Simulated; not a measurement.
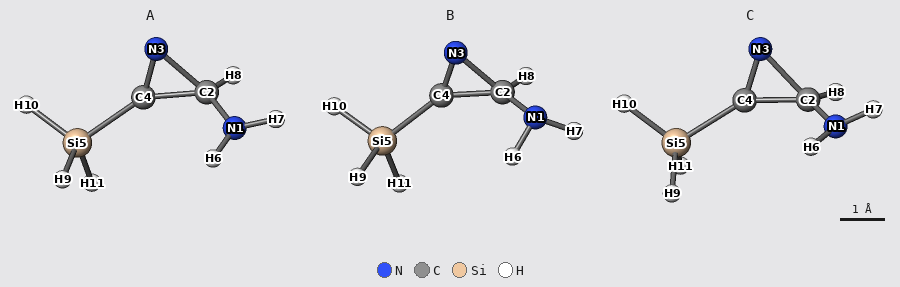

3 geometries from one relaxation of C$_{2}$H$_{6}$N$_{2}$Si, in shuffled order. A ball-and-stick model, seen at a tilt.

The run was meant to prepare an end point of a later path (inversion) calculation, from a guessed geometry; whether the relaxed structure still is that end point isn't judged here.

Theory: RKS PBE0-D4/6-31G. (no spin polarisation; force threshold 0.015 eV/Å; at most 40 steps)

Question: Order the frames from highest to lowest energy.

Answer: B, A, C. They are steps 0, 6, 17, at +1.286 eV, +0.059 eV relative to the last. The largest moves after the best rigid fit, 0.73 Å, are those of H7 and H11. By element the largest moves are H 0.73 Å, N 0.39 Å, C 0.23 Å, Si 0.15 Å. Some distances before and after: C2–N3 1.491 → 1.608 Å, N3–C4 1.177 → 1.288 Å, C4–Si5 1.789 → 1.886 Å, N1–H6 1.073 → 1.006 Å. Among the angles between lasting bonds that change: C2–N1–H6 105.9° → 118.9°, H6–N1–H7 104.7° → 115.5°, N1–C2–N3 111.2° → 121.1°. Among other motions, torsion angles change about C4–Si5 by about 40°. The energy falls by 1.286 eV in 15 accepted moves (17 points after the start). Largest force component: 9.1 eV/Å at the start, 0.0062 eV/Å at the end. The line search rejected the trial steps at points 4, 8 of the run, counted from 0. The run took 67 s on 1 thread of AMD EPYC 7R43 64-Core Processor (Zen 3), on a shared host, peak memory 0.16 GiB.
